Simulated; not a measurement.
# Puckered GeS bilayer: how its atoms lie

Puckered GeS bilayer; a = 4.245 Å and b = 3.706 Å in the plane. Cell and atoms were relaxed with PBE with D3(BJ) dispersion.

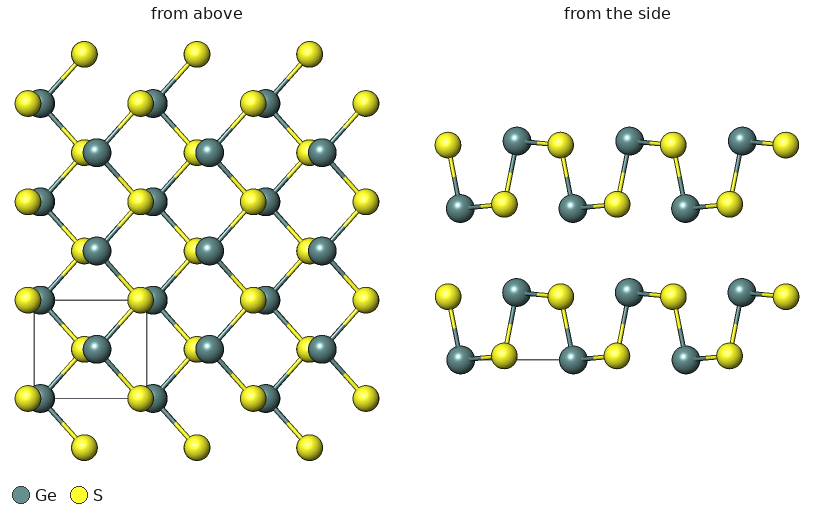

Two layers lie on one another. The gap between them, from the highest nuclei of one to the lowest of the next, measures 3.17 Å, and no bonds cross it. The closest atoms on its two sides are 3.36 Å apart. Around each Ge lie three S, 2.43–2.50 Å away.

Cost of the run (cell relaxation, PBE-D3(BJ), GeS, 8 atoms, k-mesh 8×8×1, cutoff 420 eV): 18 min of wall time on 4 threads of Intel Xeon at 2.50GHz (Skylake/Cascade Lake), shared host.
